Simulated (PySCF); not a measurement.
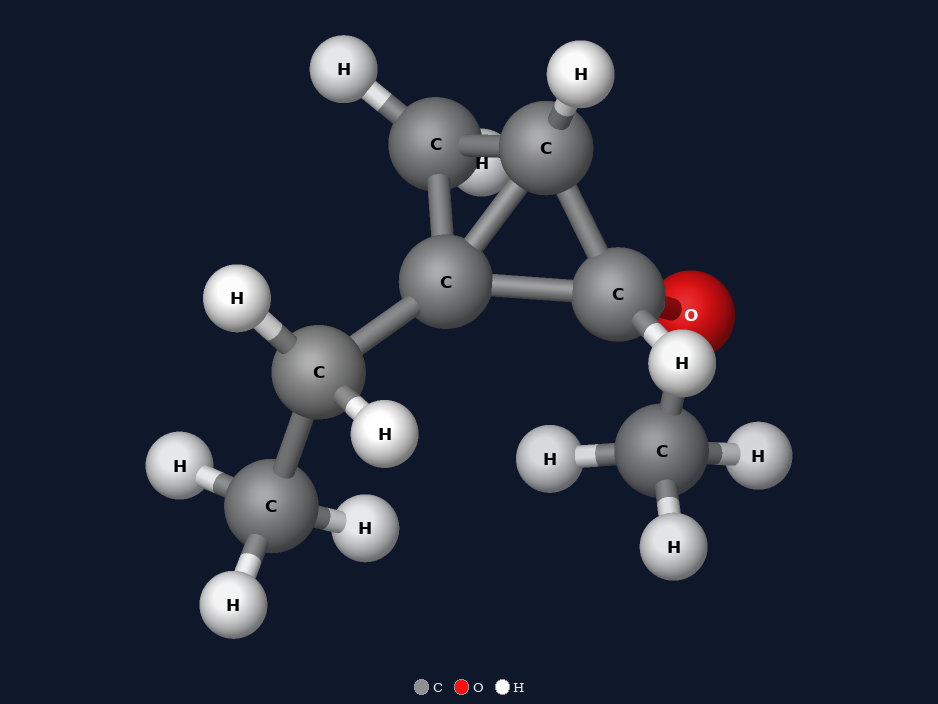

Rendered structure (ball-and-stick style). Every bond is drawn as one stick, whatever its order.

Geometry: a frame of a GFN2-xTB molecular-dynamics simulation, not a minimum.

Question: Which formula does it have?

Answer: C7H12O, 20 atoms: 7 carbon, 12 hydrogen and 1 oxygen.

Question: Name functional groups in it.

Answer: Among them: ether.

Question: How many bonds of each kind are drawn?

Answer: 12 C–H, 7 C–C, 2 C–O.

Timing: the PBE0/pcSseg-1 NMR shielding run behind this (20 atoms in its input) needed 51 s on one thread of Arm Neoverse N1, with a peak memory of 0.87 GiB. The host was shared with other jobs.
